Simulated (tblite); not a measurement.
## C6H13Si: geometry relaxation (part 1 of 4)

System: C6H13Si, multiplicity 2.
Method: GFN2-xTB geometry optimisation, gas phase (tblite 0.8.0).

It belongs to a series of runs on one base structure; here: H removed from sp3 C.

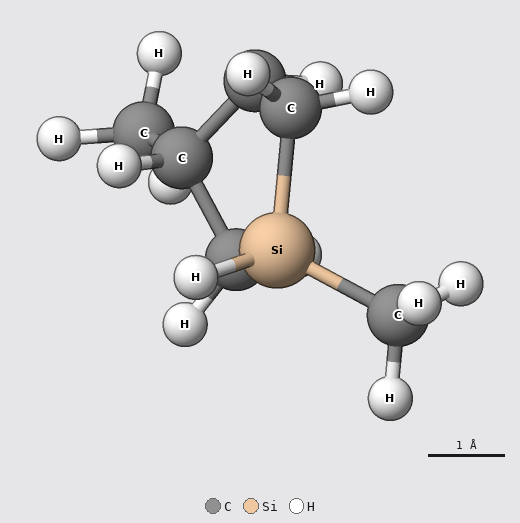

**Figure 1.** The structure as given in the input (ball-and-stick view, seen at a tilt). Bond lengths as drawn: C–C 1.49 to 1.53 Å, C–H 1.08 to 1.13 Å, C–Si 1.85 to 1.89 Å and H–Si 1.46 Å.

The input:
```
{"job": {"kind": "relax", "xc": "GFN2-xTB", "basis": "xTB"}, "charge": 0, "multiplicity": 2}
C     -2.607900    -0.699400     0.051900
C     -1.292000    -0.081800     0.364300
C     -0.989500     1.064000    -0.545100
C      0.332200     1.665900    -0.194400
Si     1.239400     0.182900     0.554700
C      2.801800    -0.214700    -0.348800
C     -0.126900    -1.066000     0.225100
H     -3.173300    -0.792600     1.018000
H     -2.564100    -1.698300    -0.399200
H     -3.242800    -0.059000    -0.592400
H     -1.217700     0.278800     1.427700
H     -0.929000     0.625500    -1.573700
H      0.849600     1.915100    -1.114000
H      0.288000     2.509100     0.501400
H      1.417100     0.438200     1.984000
H      2.674400    -0.218600    -1.437400
H      3.553000     0.598000    -0.137200
H      3.258400    -1.154400     0.034300
H     -0.133400    -1.417600    -0.809800
H     -0.142400    -1.864300     0.987400
```

The first line tells a small driver script what to run in tblite; the rest is the geometry in Å.

Launched with:
```bash
OMP_NUM_THREADS=1 python <driver script> task.json out
```

What the program printed:
```
step      E/eV     max force
  0    -573.76785    2.526
  1    -574.00383    1.101
  2    -574.10618    0.781
  3    -574.19317    0.713
  4    -574.26774    0.606
  5    -574.30846    0.602
  6    -574.33742    0.374
  7    -574.36008    0.384
  8    -574.37931    0.322
  9    -574.39482    0.281
 10    -574.40816    0.301
 11    -574.42126    0.290
 12    -574.43491    0.322
 13    -574.44705    0.230
 14    -574.45579    0.205
 15    -574.46208    0.185
 16    -574.46804    0.182
 17    -574.47407    0.192
 18    -574.47966    0.192
 19    -574.48496    0.189
 20    -574.49069    0.234
 21    -574.49741    0.260
 22    -574.50458    0.195
 23    -574.51058    0.163
 24    -574.51481    0.146
 25    -574.51838    0.182
 26    -574.52196    0.155
 27    -574.52522    0.131
 28    -574.52797    0.105
 29    -574.53043    0.155
 30    -574.53322    0.185
 31    -574.53708    0.196
 32    -574.54229    0.207
 33    -574.54760    0.203
 34    -574.55297    0.334
 35    -574.55877    0.204
 36    -574.56585    0.173
 37    -574.57134    0.178
 38    -574.57802    0.216
 39    -574.58205    0.208
 40    -574.58616    0.164
 41    -574.59013    0.157
 42    -574.59800    0.126
 43    -574.60260    0.129
 44    -574.60833    0.136
 45    -574.61082    0.150
 46    -574.61337    0.133
 47    -574.61619    0.111
 48    -574.62146    0.119
 49    -574.62308    0.120
 50    -574.62614    0.102
 51    -574.62806    0.096
 52    -574.62956    0.085
 53    -574.63042    0.063
 54    -574.63124    0.063
 55    -574.63213    0.055
 56    -574.63282    0.056
 57    -574.63346    0.053
 58    -574.63403    0.049
 59    -574.63463    0.051
 60    -574.63522    0.046
 61    -574.63571    0.038
 62    -574.63609    0.039
 63    -574.63642    0.039
 64    -574.63672    0.036
 65    -574.63696    0.034
 66    -574.63715    0.030
 67    -574.63731    0.028
 68    -574.63744    0.029
 69    -574.63752    0.023
 70    -574.63759    0.022
 71    -574.63770    0.031
 72    -574.63787    0.043
 73    -574.63809    0.047
 74    -574.63828    0.031
 75    -574.63838    0.023
 76    -574.63845    0.023
 77    -574.63855    0.030
 78    -574.63868    0.035
 79    -574.63885    0.032
 80    -574.63901    0.027
 81    -574.63920    0.030
 82    -574.63943    0.044
 83    -574.63971    0.053
 84    -574.63999    0.048
 85    -574.64023    0.038
 86    -574.64044    0.036
 87    -574.64068    0.041
 88    -574.64091    0.038
 89    -574.64107    0.027
 90    -574.64117    0.020
 91    -574.64125    0.020
 92    -574.64131    0.020
 93    -574.64135    0.018
 94    -574.64139    0.018
 95    -574.64145    0.021
 96    -574.64156    0.033
 97    -574.64174    0.041
 98    -574.64196    0.039
 99    -574.64211    0.023
100    -574.64220    0.020
101    -574.64229    0.023
102    -574.64242    0.030
103    -574.64255    0.028
104    -574.64264    0.021
105    -574.64271    0.022
106    -574.64281    0.025
107    -574.64294    0.028
108    -574.64308    0.029
109    -574.64319    0.028
110    -574.64328    0.024
111    -574.64340    0.027
112    -574.64355    0.029
113    -574.64366    0.019
114    -574.64373    0.015
115    -574.64376    0.013
116    -574.64379    0.016
117    -574.64384    0.014
118    -574.64387    0.014
119    -574.64389    0.014
120    -574.64391    0.012
121    -574.64394    0.010
```

Trajectory as extended XYZ (Å, eV, eV/Å), 41 of the 122 frames kept, from step=0 to step=121:
```
20
Properties=species:S:1:pos:R:3:forces:R:3 step=0 energy=-573.76785
C    -2.6079   -0.6994    0.0519   -2.3420  -0.3670   0.8730
C    -1.2920   -0.0818    0.3643    0.0850   0.6450   1.0240
C    -0.9895    1.0640   -0.5451    1.4100  -1.2170  -0.7780
C     0.3322    1.6659   -0.1944   -0.3610   0.2640  -0.3450
Si    1.2394    0.1829    0.5547    0.2430  -0.1560   0.6520
C     2.8018   -0.2147   -0.3488    1.9980   0.3720  -0.0110
C    -0.1269   -1.0660    0.2251    0.2500   0.1780   0.2880
H    -3.1733   -0.7926    1.0180    0.2140  -0.2040  -0.8640
H    -2.5641   -1.6983   -0.3992    0.1910   0.3470   0.1020
H    -3.2428   -0.0590   -0.5924    0.4710  -0.3070   0.2350
H    -1.2177    0.2788    1.4277   -0.5280  -0.1480  -0.6970
H    -0.9290    0.6255   -1.5737   -0.6130   0.8830   0.4490
H     0.8496    1.9151   -1.1140    0.0020   0.7750  -0.0070
H     0.2880    2.5091    0.5014   -0.0580  -0.1000  -0.3190
H     1.4171    0.4382    1.9840    0.1120  -0.1020   0.1970
H     2.6744   -0.2186   -1.4374    0.1140  -0.3370   0.4070
H     3.5530    0.5980   -0.1372   -0.6300  -0.8320  -0.2270
H     3.2584   -1.1544    0.0343   -0.3630   0.6580  -0.6210
H    -0.1334   -1.4176   -0.8098    0.1360  -0.4710   0.3600
H    -0.1424   -1.8643    0.9874   -0.3300   0.1190  -0.7170
20
Properties=species:S:1:pos:R:3:forces:R:3 step=3 energy=-574.19317
C    -2.6702   -0.7076    0.0803    0.4620   0.0980  -0.0560
C    -1.3125   -0.0757    0.3840    0.0820  -0.2360  -0.1880
C    -0.9237    1.0034   -0.5594   -0.1860   0.0880   0.0460
C     0.3343    1.6699   -0.2149    0.5000  -0.2140   0.0420
Si    1.2745    0.1780    0.5765    0.0900   0.1230   0.0000
C     2.8589   -0.2012   -0.3508   -0.3810  -0.0040   0.0570
C    -0.1203   -1.0497    0.2399   -0.0420   0.0210   0.1130
H    -3.1941   -0.8134    1.0069   -0.5330  -0.2340   0.3320
H    -2.5559   -1.6785   -0.3913   -0.0100  -0.0630   0.0020
H    -3.2296   -0.0681   -0.5862   -0.2160   0.1180  -0.0880
H    -1.2547    0.2834    1.4095   -0.3440   0.2120   0.1500
H    -0.9699    0.6697   -1.5783   -0.3490   0.1690  -0.4590
H     0.8512    1.9730   -1.1167    0.0230   0.5030  -0.0920
H     0.2778    2.5049    0.4822   -0.2040  -0.0510  -0.0930
H     1.4268    0.4315    2.0057    0.1370  -0.0780   0.2200
H     2.6855   -0.2409   -1.4152    0.0880  -0.1190  -0.1770
H     3.5533    0.5794   -0.1443    0.6200   0.3510   0.0180
H     3.2525   -1.1337    0.0007    0.3270  -0.3390  -0.0580
H    -0.1234   -1.4461   -0.7806    0.1200  -0.1010   0.2250
H    -0.1656   -1.8675    0.9491   -0.1820  -0.2420   0.0070
20
Properties=species:S:1:pos:R:3:forces:R:3 step=6 energy=-574.33742
C    -2.6795   -0.7069    0.0964   -0.0450  -0.0560  -0.0580
C    -1.3160   -0.0845    0.3837    0.0800   0.2000  -0.0110
C    -0.8959    0.9776   -0.5766   -0.1920   0.3010  -0.1130
C     0.3761    1.6544   -0.2315   -0.2170   0.0600  -0.1160
Si    1.3021    0.1848    0.5964   -0.0780  -0.0850   0.0250
C     2.8803   -0.1934   -0.3468    0.2200  -0.0850  -0.0090
C    -0.1163   -1.0458    0.2670    0.0320  -0.1850   0.1670
H    -3.2545   -0.8497    1.0175    0.1210   0.0240  -0.2820
H    -2.5530   -1.6721   -0.3857   -0.0750  -0.0870  -0.0270
H    -3.2407   -0.0663   -0.5839   -0.0670  -0.0460   0.1460
H    -1.3152    0.3094    1.4074   -0.0100   0.1190  -0.0860
H    -1.0375    0.7239   -1.6193   -0.1680   0.1450   0.0120
H     0.8539    2.0618   -1.1237    0.0200  -0.0300   0.0730
H     0.2483    2.4922    0.4601   -0.1010  -0.1770   0.0450
H     1.4498    0.4173    2.0416    0.1110  -0.0610  -0.0210
H     2.7028   -0.2651   -1.4157    0.0490   0.1180   0.0060
H     3.6096    0.5892   -0.1528    0.0500  -0.1980  -0.1340
H     3.2828   -1.1474   -0.0292    0.1920   0.0220   0.0470
H    -0.1018   -1.4722   -0.7395    0.1080   0.1390  -0.0200
H    -0.2005   -1.8963    0.9315   -0.0310  -0.1190   0.3530
20
Properties=species:S:1:pos:R:3:forces:R:3 step=9 energy=-574.39482
C    -2.6756   -0.7114    0.0894   -0.0340  -0.0280  -0.0930
C    -1.3115   -0.0705    0.3763   -0.2050  -0.0750  -0.0540
C    -0.9163    1.0032   -0.5937    0.0410  -0.2710   0.0640
C     0.3683    1.6506   -0.2490   -0.1500  -0.0270   0.0270
Si    1.3063    0.1773    0.6020    0.1530  -0.0670  -0.0980
C     2.9041   -0.2028   -0.3453    0.0080  -0.0360  -0.0060
C    -0.1147   -1.0628    0.2984   -0.0850   0.1950   0.0330
H    -3.2647   -0.8616    0.9937    0.1630   0.0100   0.0190
H    -2.5614   -1.6818   -0.3890    0.0240   0.0310  -0.0820
H    -3.2573   -0.0691   -0.5679   -0.0060  -0.0130  -0.0440
H    -1.3387    0.3380    1.3966    0.0790   0.0710  -0.1470
H    -1.0877    0.7643   -1.6368   -0.1370   0.1520   0.0710
H     0.8580    2.0917   -1.1186   -0.0120  -0.1140   0.0350
H     0.2227    2.4653    0.4617   -0.0100  -0.0570   0.1420
H     1.4749    0.4037    2.0512    0.0840  -0.0170  -0.1170
H     2.7168   -0.2591   -1.4167    0.0490   0.0180   0.0980
H     3.6452    0.5727   -0.1721   -0.0160  -0.1030  -0.0270
H     3.3236   -1.1544   -0.0329    0.0430   0.0730  -0.0040
H    -0.0788   -1.4637   -0.7216    0.0310   0.0100   0.1570
H    -0.2183   -1.9188    0.9713   -0.0180   0.2500   0.0270
20
Properties=species:S:1:pos:R:3:forces:R:3 step=12 energy=-574.43491
C    -2.6809   -0.7196    0.0721    0.0000   0.0060   0.0100
C    -1.3305   -0.0693    0.3641    0.1330  -0.0320  -0.0180
C    -0.9256    0.9882   -0.6024    0.0120   0.0630  -0.0890
C     0.3472    1.6409   -0.2552    0.2270  -0.1370   0.1830
Si    1.3260    0.1658    0.5946   -0.1290   0.1520  -0.0030
C     2.9263   -0.2147   -0.3442   -0.0460   0.0210   0.0050
C    -0.1235   -1.0490    0.3286    0.0470   0.0490  -0.0520
H    -3.2507   -0.8723    0.9806   -0.0050  -0.0780   0.1880
H    -2.5639   -1.6863   -0.4071    0.0370  -0.0060  -0.1480
H    -3.2733   -0.0726   -0.5649   -0.0520   0.0170  -0.1580
H    -1.3495    0.3721    1.3671   -0.0640   0.0150   0.0290
H    -1.1522    0.8209   -1.6430   -0.1060   0.0460  -0.0470
H     0.8556    2.0988   -1.1077   -0.1390  -0.1090   0.0580
H     0.1997    2.4328    0.4833    0.0010  -0.0580   0.0590
H     1.5099    0.3901    2.0408    0.0970   0.0200  -0.0780
H     2.7349   -0.2545   -1.4085   -0.0040  -0.1070  -0.1510
H     3.6746    0.5485   -0.1896    0.0680   0.1680   0.1070
H     3.3637   -1.1539   -0.0364   -0.0110  -0.1430   0.0160
H    -0.0567   -1.4580   -0.6833   -0.0660  -0.1060   0.0430
H    -0.2362   -1.8972    1.0080    0.0000   0.2190   0.0450
20
Properties=species:S:1:pos:R:3:forces:R:3 step=15 energy=-574.46208
C    -2.6874   -0.7257    0.0608    0.0270   0.0080   0.0200
C    -1.3368   -0.0684    0.3516    0.0000   0.1070  -0.0260
C    -0.9270    0.9805   -0.6162   -0.0130   0.1380   0.0160
C     0.3493    1.6210   -0.2424   -0.0570   0.0540  -0.0570
Si    1.3341    0.1706    0.5875    0.0790  -0.0550   0.0090
C     2.9424   -0.2209   -0.3455    0.0510   0.0150  -0.0550
C    -0.1246   -1.0316    0.3443    0.0340  -0.0740  -0.0360
H    -3.2366   -0.8897    0.9875    0.0210  -0.0700  -0.0950
H    -2.5614   -1.6861   -0.4375    0.0000   0.0770  -0.0260
H    -3.2881   -0.0771   -0.5779    0.0270  -0.0860   0.0610
H    -1.3651    0.3974    1.3460   -0.0870  -0.0620   0.0220
H    -1.2124    0.8718   -1.6500    0.0200   0.0610   0.0030
H     0.8393    2.0907   -1.0926    0.0230   0.0260  -0.0070
H     0.1839    2.4010    0.5072    0.0230  -0.0310  -0.0040
H     1.5492    0.3836    2.0245    0.0880   0.0580   0.0440
H     2.7498   -0.2649   -1.4142    0.0470  -0.0820  -0.0010
H     3.6973    0.5455   -0.1900   -0.1090   0.0170   0.0570
H     3.3871   -1.1641   -0.0389   -0.1310   0.0290  -0.0110
H    -0.0492   -1.4696   -0.6507   -0.0780  -0.1500  -0.0740
H    -0.2488   -1.8534    1.0436    0.0350   0.0180   0.1620
20
Properties=species:S:1:pos:R:3:forces:R:3 step=18 energy=-574.47966
C    -2.6829   -0.7276    0.0549    0.0390  -0.0220  -0.0690
C    -1.3369   -0.0567    0.3407   -0.0630  -0.1130   0.0230
C    -0.9340    0.9985   -0.6215   -0.0440  -0.0850   0.0770
C     0.3475    1.6156   -0.2394   -0.0350   0.0700  -0.0790
Si    1.3440    0.1674    0.5827   -0.0330  -0.0710  -0.0450
C     2.9516   -0.2226   -0.3537   -0.1060  -0.0250   0.0090
C    -0.1217   -1.0314    0.3457   -0.0930   0.0280   0.0380
H    -3.2243   -0.9113    0.9814    0.0170  -0.0530  -0.0770
H    -2.5578   -1.6761   -0.4620    0.0700  -0.0220  -0.0070
H    -3.2947   -0.0901   -0.5794   -0.0350   0.0490   0.0610
H    -1.3852    0.4008    1.3392    0.0230  -0.0410  -0.0130
H    -1.2402    0.9084   -1.6525    0.0720   0.0780   0.0540
H     0.8330    2.0876   -1.0858    0.1130   0.1420  -0.0620
H     0.1808    2.3802    0.5225    0.0530   0.0640   0.0100
H     1.5861    0.3906    2.0184    0.0460   0.0340  -0.0310
H     2.7654   -0.2838   -1.4225    0.0670   0.0210   0.0090
H     3.6939    0.5510   -0.1792   -0.0450  -0.0490  -0.0380
H     3.3794   -1.1694   -0.0393   -0.0200   0.0310   0.0260
H    -0.0607   -1.5011   -0.6414   -0.0600  -0.0750   0.1390
H    -0.2483   -1.8194    1.0880    0.0310   0.0400  -0.0260
20
Properties=species:S:1:pos:R:3:forces:R:3 step=21 energy=-574.49741
C    -2.6777   -0.7355    0.0377   -0.0800  -0.0540  -0.0310
C    -1.3455   -0.0577    0.3324    0.0610   0.0300   0.0090
C    -0.9439    1.0063   -0.6191    0.1070   0.0460  -0.0560
C     0.3419    1.6203   -0.2480    0.1420  -0.0030   0.0810
Si    1.3468    0.1572    0.5708   -0.1770   0.1860  -0.0390
C     2.9502   -0.2294   -0.3614   -0.0360  -0.0390   0.0090
C    -0.1318   -1.0277    0.3576    0.0110  -0.0290   0.0740
H    -3.2087   -0.9471    0.9610   -0.0340  -0.0840   0.0290
H    -2.5416   -1.6708   -0.4937    0.0650  -0.0950  -0.1000
H    -3.3091   -0.0958   -0.5710   -0.0420   0.0890  -0.0200
H    -1.4064    0.4001    1.3287    0.0310  -0.0170   0.0530
H    -1.2662    0.9668   -1.6468    0.0050  -0.0040   0.0400
H     0.8411    2.1094   -1.0847   -0.0750   0.0300   0.0760
H     0.1850    2.3646    0.5392    0.0640   0.0630  -0.0740
H     1.6367    0.4021    2.0036   -0.0350  -0.0140  -0.1600
H     2.7944   -0.3012   -1.4313   -0.0170   0.0500  -0.0730
H     3.6851    0.5465   -0.1753    0.0110  -0.0220  -0.0370
H     3.3718   -1.1715   -0.0356    0.0600  -0.0630   0.0690
H    -0.0816   -1.5486   -0.6041   -0.0330  -0.0040   0.1270
H    -0.2456   -1.7774    1.1369   -0.0260  -0.0660   0.0220
```

Cost: the GFN2-xTB geometry optimisation behind this (20 atoms in its input) took 1.1 s (wall time) on one thread of Intel Xeon at 2.6 GHz, with a peak memory of 0.18 GiB. The host was shared with other jobs.
